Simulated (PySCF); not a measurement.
```yaml
atoms:
  - { symbol: C, position_ang: [-2.3411, 0.4122, -0.6649] }
  - { symbol: S, position_ang: [-0.6507, 0.9963, -0.9913] }
  - { symbol: C, position_ang: [0.2786, 0.0693, 0.2927] }
  - { symbol: C, position_ang: [0.4068, -1.4026, -0.0700] }
  - { symbol: Si, position_ang: [1.9636, 0.9369, 0.5052] }
  - { symbol: F, position_ang: [2.7195, 0.1231, 1.6776] }
  - { symbol: H, position_ang: [-2.4327, -0.6371, -0.9298] }
  - { symbol: H, position_ang: [-2.9979, 1.0081, -1.2899] }
  - { symbol: H, position_ang: [-2.5821, 0.5679, 0.3830] }
  - { symbol: H, position_ang: [-0.3108, 0.1749, 1.2081] }
  - { symbol: H, position_ang: [0.9946, -1.9191, 0.6873] }
  - { symbol: H, position_ang: [-0.5685, -1.8841, -0.1311] }
  - { symbol: H, position_ang: [0.9051, -1.5129, -1.0310] }
  - { symbol: H, position_ang: [1.8103, 2.2918, 1.0036] }
  - { symbol: H, position_ang: [2.8009, 0.7832, -0.6714] }
```

Geometry: GFN2-xTB.

Level of theory: PySCF, CAM-B3LYP/def2-SVPD, SCF density, gas phase.

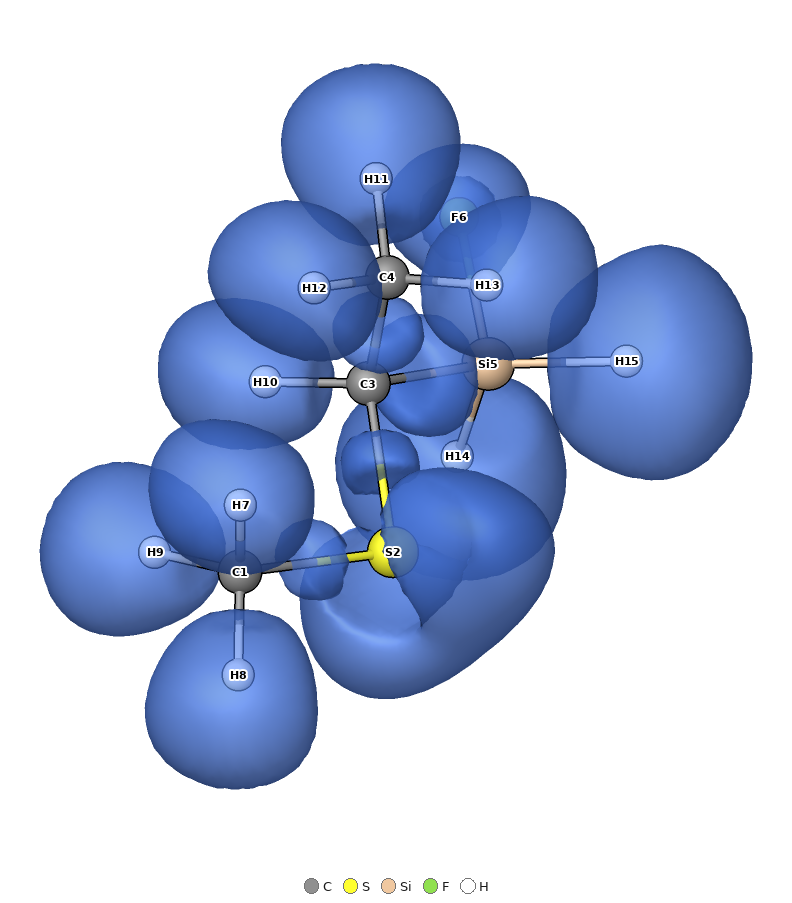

C₃H₉FSSi. Isosurface of the electron localisation function at 0.8 (blue), seen at an oblique angle. Core shells and regions of very low density are left out.

Where are the electrons localised?

Answer. The surface consists of one region between bonded C–C atoms (shared pairs), two regions between bonded C–S atoms (shared pairs), one region between bonded C–Si atoms (shared pairs), nine regions around hydrogen nuclei, one lobe on S, pointing away from the bonds (lone pairs, which may merge into one lobe) and one region wrapped around F (its lone pairs, merged into a ring or cap).

Values along some short contacts:
C–C (1.52 Å): the ELF peaks at about 0.95 between the atoms: localised, covalent bonding. Si–F (1.61 Å): the ELF peaks at about 0.85 in the valence shell of F, 0.6 Å from its nucleus, and is about 0.50 at the midpoint.

Timing: the TDDFT CAM-B3LYP/def2-SVPD run behind this (15 atoms in its input) took 50 s (wall time) on one thread of Arm Neoverse V1, with a peak memory of 0.93 GiB. The host was shared with other jobs, which can slow a run.
